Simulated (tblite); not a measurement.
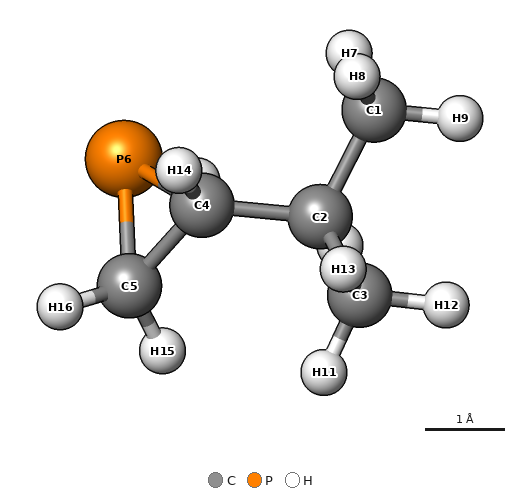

*The starting structure (ball-and-stick view, seen at a tilt; atoms are numbered from 1 in the order of the input).*

Bond lengths as drawn: C–C 1.49 to 1.53 Å, C–H 1.09 to 1.11 Å, C–P 1.83 to 1.84 Å and H–P 1.41 Å.

**Geometry relaxation of C₅H₁₁P (part 1 of 2)**

- system: C₅H₁₁P
- method: GFN2-xTB geometry optimisation, gas phase (tblite 0.8.0)

Input:
```
{"job": {"kind": "relax", "xc": "GFN2-xTB", "basis": "xTB"}, "charge": 0, "multiplicity": 1}
C     -1.537400    -0.886900     0.739600
C     -0.488100    -0.051200     0.004900
C     -0.943300     1.392700    -0.105100
C      0.835000    -0.104500     0.734300
C      2.107800     0.222100     0.034400
P      1.954800    -1.544200     0.485700
H     -1.249600    -1.933400     0.799200
H     -1.695700    -0.518600     1.767500
H     -2.499500    -0.840000     0.214100
H     -0.379100    -0.457000    -0.997600
H     -0.221800     1.996400    -0.657000
H     -1.908100     1.452200    -0.644800
H     -1.093000     1.857200     0.887100
H      0.755200     0.218200     1.770500
H      2.081400     0.438300    -1.034100
H      2.855700     0.789500     0.581900
H      1.418700    -2.018900    -0.725900
```

The first line tells a small driver script what to run in tblite; the rest is the geometry in Å.

Hardware: 1 CPU thread, shared host.

Launched with:
```bash
OMP_NUM_THREADS=1 python <driver script> task.json out
```

What the program printed:
```
step      E/eV     max force
  0    -511.72467    0.953
  1    -511.76036    0.339
  2    -511.76807    0.230
  3    -511.77275    0.193
  4    -511.77659    0.164
  5    -511.77860    0.116
  6    -511.77936    0.061
  7    -511.77970    0.052
  8    -511.78000    0.050
  9    -511.78027    0.043
 10    -511.78047    0.037
 11    -511.78061    0.031
 12    -511.78076    0.031
 13    -511.78092    0.037
 14    -511.78104    0.033
 15    -511.78114    0.022
 16    -511.78123    0.023
 17    -511.78134    0.032
 18    -511.78144    0.029
 19    -511.78150    0.018
 20    -511.78156    0.020
 21    -511.78164    0.026
 22    -511.78175    0.031
 23    -511.78189    0.029
 24    -511.78202    0.026
 25    -511.78214    0.033
 26    -511.78224    0.030
 27    -511.78233    0.023
 28    -511.78239    0.019
 29    -511.78244    0.018
 30    -511.78248    0.016
 31    -511.78252    0.020
 32    -511.78258    0.026
 33    -511.78265    0.032
 34    -511.78274    0.027
 35    -511.78282    0.022
 36    -511.78288    0.021
 37    -511.78294    0.019
 38    -511.78300    0.022
 39    -511.78306    0.020
 40    -511.78311    0.017
 41    -511.78313    0.014
 42    -511.78316    0.014
 43    -511.78318    0.017
 44    -511.78322    0.015
 45    -511.78325    0.015
 46    -511.78328    0.011
 47    -511.78331    0.012
 48    -511.78333    0.012
 49    -511.78336    0.014
 50    -511.78338    0.011
 51    -511.78340    0.013
 52    -511.78343    0.015
 53    -511.78345    0.011
 54    -511.78347    0.009
```

Trajectory as extended XYZ (Å, eV, eV/Å), 28 of the 55 frames kept, from step=0 to step=54:
```
17
Properties=species:S:1:pos:R:3:forces:R:3 step=0 energy=-511.72467
C    -1.5374   -0.8869    0.7396   -0.4350   0.1270   0.2510
C    -0.4881   -0.0512    0.0049   -0.2210  -0.0040   0.4420
C    -0.9433    1.3927   -0.1051   -0.6860   0.6610  -0.0270
C     0.8350   -0.1045    0.7343   -0.4610  -0.1970  -0.0040
C     2.1078    0.2221    0.0344    0.3840   0.3620  -0.5340
P     1.9548   -1.5442    0.4857    0.3220  -0.7320   0.4040
H    -1.2496   -1.9334    0.7992    0.1540  -0.0010  -0.0070
H    -1.6957   -0.5186    1.7675    0.1240  -0.1000  -0.4510
H    -2.4995   -0.8400    0.2141    0.2420   0.0430   0.1240
H    -0.3791   -0.4570   -0.9976    0.1410  -0.0870  -0.2580
H    -0.2218    1.9964   -0.6570   -0.0130  -0.0800   0.0870
H    -1.9081    1.4522   -0.6448    0.4570  -0.0450   0.2680
H    -1.0930    1.8572    0.8871    0.1290  -0.3140  -0.4370
H     0.7552    0.2182    1.7705    0.0710   0.0250  -0.0420
H     2.0814    0.4383   -1.0341   -0.0480   0.1000   0.2790
H     2.8557    0.7895    0.5819   -0.0810  -0.0320  -0.1120
H     1.4187   -2.0189   -0.7259   -0.0810   0.2750   0.0170
17
Properties=species:S:1:pos:R:3:forces:R:3 step=2 energy=-511.76807
C    -1.5463   -0.8862    0.7443    0.0050  -0.0440  -0.0540
C    -0.4969   -0.0499    0.0123   -0.0860   0.0290  -0.0590
C    -0.9558    1.4062   -0.1062    0.0680  -0.0610  -0.0340
C     0.8296   -0.1110    0.7324   -0.0020  -0.1330  -0.0110
C     2.1124    0.2250    0.0269   -0.0380  -0.1720   0.0460
P     1.9626   -1.5599    0.4961    0.0700  -0.1050   0.1110
H    -1.2454   -1.9318    0.7990    0.0880   0.0490  -0.0010
H    -1.6929   -0.5203    1.7578    0.0110   0.0290  -0.0030
H    -2.4949   -0.8385    0.2168   -0.0590   0.0260   0.0020
H    -0.3755   -0.4581   -1.0016    0.0270   0.0470   0.0710
H    -0.2226    1.9943   -0.6544    0.0040  -0.0020   0.0300
H    -1.8997    1.4516   -0.6395   -0.0850   0.0380  -0.0260
H    -1.0902    1.8500    0.8776    0.0070  -0.0240   0.0080
H     0.7577    0.2190    1.7691    0.0790  -0.0040  -0.0910
H     2.0800    0.4424   -1.0305   -0.0330   0.1000  -0.0160
H     2.8542    0.7897    0.5789   -0.0380   0.0180  -0.0670
H     1.4166   -2.0103   -0.7246   -0.0170   0.2080   0.0960
17
Properties=species:S:1:pos:R:3:forces:R:3 step=4 energy=-511.77659
C    -1.5489   -0.8878    0.7425    0.0300   0.0430  -0.0450
C    -0.5034   -0.0487    0.0114    0.1480  -0.0700  -0.0150
C    -0.9565    1.4065   -0.1085    0.0260  -0.0880   0.0060
C     0.8285   -0.1216    0.7306   -0.0220  -0.0330   0.0270
C     2.1112    0.2146    0.0273    0.0220  -0.0620  -0.0260
P     1.9687   -1.5703    0.5058   -0.0510   0.0650  -0.0220
H    -1.2383   -1.9287    0.7988    0.0500  -0.0050  -0.0120
H    -1.6913   -0.5190    1.7545   -0.0080   0.0270   0.0390
H    -2.4977   -0.8367    0.2178   -0.0860  -0.0190  -0.0100
H    -0.3727   -0.4556   -0.9990   -0.0130   0.0110  -0.0190
H    -0.2221    1.9938   -0.6520    0.0350   0.0220  -0.0190
H    -1.9021    1.4541   -0.6394   -0.0620   0.0410  -0.0330
H    -1.0889    1.8462    0.8753   -0.0120   0.0190   0.0680
H     0.7635    0.2191    1.7632    0.0440  -0.0130  -0.0410
H     2.0773    0.4497   -1.0297   -0.0320  -0.0120   0.0600
H     2.8509    0.7906    0.5736   -0.0760  -0.0250  -0.0400
H     1.4150   -1.9942   -0.7176    0.0060   0.1000   0.0830
17
Properties=species:S:1:pos:R:3:forces:R:3 step=6 energy=-511.77936
C    -1.5493   -0.8870    0.7403    0.0010   0.0090   0.0000
C    -0.5008   -0.0510    0.0105    0.0300  -0.0170  -0.0100
C    -0.9561    1.4040   -0.1091    0.0050   0.0040   0.0150
C     0.8282   -0.1275    0.7306    0.0140   0.0260   0.0120
C     2.1113    0.2078    0.0264    0.0040   0.0160  -0.0150
P     1.9692   -1.5720    0.5095   -0.0190   0.0290   0.0020
H    -1.2332   -1.9271    0.7981    0.0060   0.0110  -0.0130
H    -1.6909   -0.5173    1.7540    0.0000   0.0100  -0.0120
H    -2.5020   -0.8369    0.2180   -0.0030  -0.0280   0.0100
H    -0.3719   -0.4545   -0.9997   -0.0010  -0.0200  -0.0580
H    -0.2207    1.9941   -0.6515    0.0000  -0.0070   0.0010
H    -1.9048    1.4568   -0.6403    0.0330   0.0090   0.0100
H    -1.0887    1.8449    0.8766   -0.0020  -0.0140   0.0100
H     0.7679    0.2187    1.7596    0.0150   0.0010   0.0260
H     2.0744    0.4519   -1.0271   -0.0330  -0.0450   0.0040
H     2.8461    0.7899    0.5698   -0.0320  -0.0100   0.0070
H     1.4143   -1.9828   -0.7113   -0.0170   0.0260   0.0100
17
Properties=species:S:1:pos:R:3:forces:R:3 step=8 energy=-511.78000
C    -1.5489   -0.8864    0.7396    0.0050  -0.0090  -0.0050
C    -0.4986   -0.0523    0.0094   -0.0380   0.0160  -0.0190
C    -0.9552    1.4033   -0.1083    0.0130   0.0080   0.0010
C     0.8289   -0.1268    0.7314   -0.0070   0.0180  -0.0020
C     2.1112    0.2073    0.0257   -0.0190   0.0120   0.0100
P     1.9681   -1.5705    0.5102    0.0120  -0.0160   0.0200
H    -1.2319   -1.9262    0.7972    0.0010   0.0050  -0.0030
H    -1.6909   -0.5163    1.7533    0.0060   0.0080  -0.0200
H    -2.5030   -0.8387    0.2187    0.0180  -0.0170   0.0070
H    -0.3719   -0.4554   -1.0030    0.0080  -0.0040  -0.0050
H    -0.2204    1.9938   -0.6513    0.0020  -0.0040   0.0110
H    -1.9035    1.4579   -0.6399    0.0280  -0.0020   0.0110
H    -1.0888    1.8439    0.8778    0.0070  -0.0230  -0.0010
H     0.7696    0.2187    1.7605    0.0040   0.0090   0.0210
H     2.0719    0.4495   -1.0268   -0.0240  -0.0270  -0.0350
H     2.8435    0.7894    0.5697    0.0090   0.0170   0.0160
H     1.4130   -1.9792   -0.7095   -0.0260   0.0120  -0.0080
17
Properties=species:S:1:pos:R:3:forces:R:3 step=10 energy=-511.78047
C    -1.5483   -0.8862    0.7386    0.0070  -0.0100  -0.0090
C    -0.4985   -0.0526    0.0074   -0.0160   0.0110   0.0020
C    -0.9537    1.4030   -0.1076    0.0080   0.0010  -0.0080
C     0.8287   -0.1254    0.7320   -0.0170  -0.0060  -0.0010
C     2.1102    0.2076    0.0255   -0.0160   0.0070   0.0110
P     1.9677   -1.5701    0.5120   -0.0020  -0.0070   0.0010
H    -1.2305   -1.9253    0.7962    0.0080  -0.0110   0.0060
H    -1.6904   -0.5148    1.7515    0.0100   0.0060  -0.0110
H    -2.5030   -0.8414    0.2195    0.0070  -0.0070  -0.0090
H    -0.3713   -0.4563   -1.0060    0.0090   0.0130   0.0340
H    -0.2197    1.9935   -0.6505    0.0200   0.0090   0.0100
H    -1.9009    1.4588   -0.6391   -0.0060   0.0000  -0.0050
H    -1.0884    1.8415    0.8789    0.0140  -0.0170   0.0060
H     0.7713    0.2193    1.7623   -0.0120   0.0090  -0.0090
H     2.0680    0.4456   -1.0283   -0.0080  -0.0160  -0.0130
H     2.8416    0.7900    0.5704    0.0120   0.0210  -0.0050
H     1.4103   -1.9750   -0.7082   -0.0170  -0.0020   0.0000
17
Properties=species:S:1:pos:R:3:forces:R:3 step=12 energy=-511.78076
C    -1.5477   -0.8869    0.7375   -0.0010  -0.0040  -0.0010
C    -0.4994   -0.0523    0.0066    0.0220  -0.0070   0.0180
C    -0.9525    1.4031   -0.1077   -0.0050   0.0030  -0.0020
C     0.8275   -0.1251    0.7324    0.0000  -0.0080   0.0060
C     2.1086    0.2084    0.0258    0.0020   0.0020  -0.0040
P     1.9672   -1.5702    0.5132   -0.0200   0.0170  -0.0130
H    -1.2289   -1.9255    0.7960    0.0110  -0.0110   0.0070
H    -1.6893   -0.5135    1.7495    0.0050   0.0000   0.0000
H    -2.5026   -0.8437    0.2194   -0.0040  -0.0060  -0.0170
H    -0.3703   -0.4560   -1.0058    0.0070   0.0080   0.0130
H    -0.2178    1.9938   -0.6492    0.0190   0.0080   0.0100
H    -1.8996    1.4594   -0.6389   -0.0120   0.0070  -0.0100
H    -1.0870    1.8387    0.8799    0.0110  -0.0040   0.0080
H     0.7715    0.2204    1.7627   -0.0210   0.0070  -0.0150
H     2.0650    0.4420   -1.0298    0.0020  -0.0090   0.0210
H     2.8410    0.7918    0.5702   -0.0100   0.0070  -0.0280
H     1.4073   -1.9724   -0.7073   -0.0080  -0.0090   0.0070
17
Properties=species:S:1:pos:R:3:forces:R:3 step=14 energy=-511.78104
C    -1.5471   -0.8880    0.7363   -0.0040   0.0000   0.0050
C    -0.4992   -0.0521    0.0068    0.0160  -0.0090   0.0040
C    -0.9515    1.4034   -0.1078   -0.0050   0.0010   0.0090
C     0.8264   -0.1250    0.7332    0.0100   0.0070   0.0060
C     2.1069    0.2093    0.0262    0.0080  -0.0110  -0.0100
P     1.9655   -1.5695    0.5135   -0.0090   0.0070  -0.0010
H    -1.2267   -1.9265    0.7964    0.0070   0.0020   0.0060
H    -1.6879   -0.5123    1.7475   -0.0070  -0.0090   0.0070
H    -2.5021   -0.8464    0.2179    0.0030  -0.0060  -0.0130
H    -0.3686   -0.4552   -1.0046    0.0080  -0.0040  -0.0180
H    -0.2147    1.9947   -0.6470    0.0000  -0.0030   0.0130
H    -1.8988    1.4606   -0.6393    0.0070   0.0120  -0.0020
H    -1.0849    1.8357    0.8815    0.0010   0.0100   0.0020
H     0.7699    0.2220    1.7623   -0.0180   0.0080   0.0030
H     2.0622    0.4377   -1.0304    0.0040   0.0060   0.0150
H     2.8399    0.7943    0.5681   -0.0150   0.0010  -0.0290
H     1.4037   -1.9709   -0.7061   -0.0050  -0.0120   0.0040
17
Properties=species:S:1:pos:R:3:forces:R:3 step=16 energy=-511.78123
C    -1.5468   -0.8888    0.7358    0.0040   0.0000  -0.0010
C    -0.4984   -0.0524    0.0070   -0.0130   0.0020  -0.0140
C    -0.9509    1.4035   -0.1073    0.0050  -0.0040   0.0100
C     0.8262   -0.1245    0.7340   -0.0010   0.0090  -0.0010
C     2.1061    0.2091    0.0259   -0.0010  -0.0130  -0.0030
P     1.9639   -1.5687    0.5137    0.0080  -0.0170   0.0140
H    -1.2249   -1.9270    0.7971    0.0020   0.0080   0.0040
H    -1.6875   -0.5121    1.7468   -0.0150  -0.0120   0.0030
H    -2.5014   -0.8485    0.2161    0.0130  -0.0050  -0.0040
H    -0.3670   -0.4549   -1.0047    0.0060  -0.0040  -0.0130
H    -0.2127    1.9951   -0.6447   -0.0070  -0.0080   0.0110
H    -1.8979    1.4621   -0.6397    0.0160   0.0100   0.0060
H    -1.0835    1.8345    0.8827   -0.0080   0.0120   0.0000
H     0.7676    0.2238    1.7623   -0.0070   0.0080   0.0120
H     2.0607    0.4355   -1.0301   -0.0020   0.0150  -0.0170
H     2.8385    0.7962    0.5649    0.0050   0.0060  -0.0090
H     1.4009   -1.9709   -0.7051   -0.0050  -0.0090   0.0030
17
Properties=species:S:1:pos:R:3:forces:R:3 step=18 energy=-511.78144
C    -1.5462   -0.8896    0.7352    0.0080  -0.0020  -0.0060
C    -0.4980   -0.0529    0.0064   -0.0140   0.0080  -0.0080
C    -0.9500    1.4034   -0.1060    0.0080   0.0000   0.0040
C     0.8259   -0.1234    0.7350   -0.0060  -0.0030  -0.0060
C     2.1054    0.2080    0.0251   -0.0070   0.0030  -0.0020
P     1.9625   -1.5689    0.5149    0.0070  -0.0120   0.0130
H    -1.2226   -1.9270    0.7982    0.0010   0.0010   0.0010
H    -1.6882   -0.5129    1.7461   -0.0160  -0.0070  -0.0060
H    -2.4999   -0.8514    0.2136    0.0100  -0.0040   0.0020
H    -0.3647   -0.4548   -1.0060   -0.0030   0.0040   0.0070
H    -0.2108    1.9950   -0.6412    0.0030  -0.0020   0.0020
H    -1.8959    1.4648   -0.6397    0.0060   0.0050   0.0050
H    -1.0825    1.8340    0.8841   -0.0130   0.0050   0.0030
H     0.7645    0.2263    1.7630    0.0080   0.0040  -0.0030
H     2.0588    0.4342   -1.0308   -0.0090   0.0090  -0.0260
H     2.8371    0.7987    0.5603    0.0170   0.0000   0.0080
H     1.3976   -1.9715   -0.7035    0.0000  -0.0080   0.0120
17
Properties=species:S:1:pos:R:3:forces:R:3 step=20 energy=-511.78156
C    -1.5455   -0.8902    0.7345   -0.0010  -0.0030  -0.0020
C    -0.4983   -0.0528    0.0058    0.0070   0.0020   0.0110
C    -0.9492    1.4035   -0.1049    0.0000   0.0080   0.0010
C     0.8255   -0.1230    0.7352    0.0030  -0.0050  -0.0040
C     2.1046    0.2076    0.0242    0.0000   0.0100  -0.0080
P     1.9620   -1.5695    0.5164   -0.0020   0.0140   0.0000
H    -1.2210   -1.9270    0.7989    0.0050  -0.0060  -0.0030
H    -1.6897   -0.5138    1.7453   -0.0120  -0.0010  -0.0070
H    -2.4985   -0.8534    0.2122   -0.0020  -0.0060  -0.0040
H    -0.3636   -0.4545   -1.0066   -0.0100   0.0070   0.0080
H    -0.2094    1.9948   -0.6390    0.0100   0.0040  -0.0010
H    -1.8942    1.4668   -0.6394   -0.0040   0.0030   0.0000
H    -1.0828    1.8340    0.8851   -0.0090  -0.0010   0.0040
H     0.7632    0.2281    1.7631    0.0130   0.0000  -0.0150
H     2.0571    0.4339   -1.0324   -0.0080  -0.0020   0.0000
H     2.8371    0.7999    0.5579    0.0040  -0.0150   0.0020
H     1.3956   -1.9723   -0.7016    0.0040  -0.0100   0.0170
17
Properties=species:S:1:pos:R:3:forces:R:3 step=22 energy=-511.78175
C    -1.5445   -0.8914    0.7333   -0.0140  -0.0040   0.0050
C    -0.4984   -0.0523    0.0058    0.0150  -0.0030   0.0200
C    -0.9480    1.4043   -0.1032   -0.0110   0.0110  -0.0010
C     0.8251   -0.1228    0.7350    0.0130   0.0100   0.0000
C     2.1035    0.2079    0.0223    0.0080   0.0020  -0.0090
P     1.9615   -1.5692    0.5188    0.0030   0.0290  -0.0110
H    -1.2182   -1.9275    0.7996    0.0080  -0.0070  -0.0070
H    -1.6933   -0.5154    1.7434   -0.0030   0.0050  -0.0010
H    -2.4965   -0.8570    0.2097   -0.0130  -0.0080  -0.0150
H    -0.3630   -0.4533   -1.0065   -0.0120   0.0070  -0.0010
H    -0.2064    1.9950   -0.6359    0.0070   0.0070   0.0050
H    -1.8920    1.4699   -0.6389   -0.0070  -0.0010  -0.0060
H    -1.0841    1.8340    0.8870    0.0020  -0.0040   0.0010
H     0.7627    0.2306    1.7619    0.0150   0.0010  -0.0080
H     2.0538    0.4335   -1.0353   -0.0020  -0.0110   0.0260
H     2.8378    0.8002    0.5549   -0.0140  -0.0230  -0.0110
H     1.3930   -1.9746   -0.6971    0.0040  -0.0120   0.0120
17
Properties=species:S:1:pos:R:3:forces:R:3 step=24 energy=-511.78202
C    -1.5438   -0.8937    0.7316   -0.0170  -0.0010   0.0040
C    -0.4981   -0.0514    0.0067   -0.0060   0.0010   0.0050
C    -0.9464    1.4062   -0.1005   -0.0120   0.0000  -0.0020
C     0.8253   -0.1214    0.7347    0.0050   0.0210   0.0060
C     2.1019    0.2084    0.0187    0.0060  -0.0150   0.0000
P     1.9610   -1.5669    0.5219    0.0190   0.0060  -0.0070
H    -1.2132   -1.9286    0.8003    0.0030   0.0030  -0.0090
H    -1.6992   -0.5176    1.7404    0.0050   0.0080   0.0050
H    -2.4940   -0.8635    0.2044   -0.0110  -0.0110  -0.0180
H    -0.3628   -0.4508   -1.0061   -0.0100   0.0070  -0.0050
H    -0.2012    1.9958   -0.6302   -0.0090   0.0060   0.0160
H    -1.8889    1.4750   -0.6386   -0.0030  -0.0060  -0.0110
H    -1.0861    1.8338    0.8903    0.0120  -0.0030  -0.0030
H     0.7629    0.2350    1.7599    0.0190   0.0090   0.0160
H     2.0482    0.4320   -1.0386    0.0060  -0.0090   0.0140
H     2.8382    0.7993    0.5492   -0.0090  -0.0090  -0.0110
H     1.3891   -1.9796   -0.6892    0.0020  -0.0090  -0.0010
17
Properties=species:S:1:pos:R:3:forces:R:3 step=26 energy=-511.78224
C    -1.5443   -0.8955    0.7304   -0.0020   0.0050  -0.0060
C    -0.4983   -0.0507    0.0078   -0.0160   0.0050  -0.0080
C    -0.9460    1.4076   -0.0986   -0.0040  -0.0080   0.0010
C     0.8257   -0.1191    0.7350   -0.0060   0.0000   0.0090
C     2.1010    0.2078    0.0160   -0.0040  -0.0100   0.0060
P     1.9619   -1.5648    0.5237    0.0110  -0.0210   0.0050
H    -1.2093   -1.9293    0.8002   -0.0050   0.0120  -0.0050
H    -1.7034   -0.5187    1.7385    0.0010   0.0020   0.0000
H    -2.4928   -0.8692    0.1992    0.0020  -0.0080  -0.0060
H    -0.3635   -0.4483   -1.0060   -0.0040   0.0050   0.0020
H    -0.1978    1.9969   -0.6247   -0.0160   0.0050   0.0140
H    -1.8869    1.4783   -0.6392   -0.0010  -0.0060  -0.0090
H    -1.0869    1.8334    0.8926    0.0050   0.0000   0.0000
H     0.7645    0.2390    1.7594    0.0180   0.0130   0.0200
H     2.0445    0.4302   -1.0404    0.0090  -0.0040  -0.0180
H     2.8381    0.7982    0.5442    0.0110   0.0120  -0.0010
H     1.3864   -1.9839   -0.6833    0.0020  -0.0040  -0.0060
```

Timing: the GFN2-xTB geometry optimisation behind this (17 atoms in its input) took 0.42 s (wall time) on one thread of Arm Neoverse N1, with a peak memory of 0.18 GiB. The machine was shared with other jobs, which can slow a run.
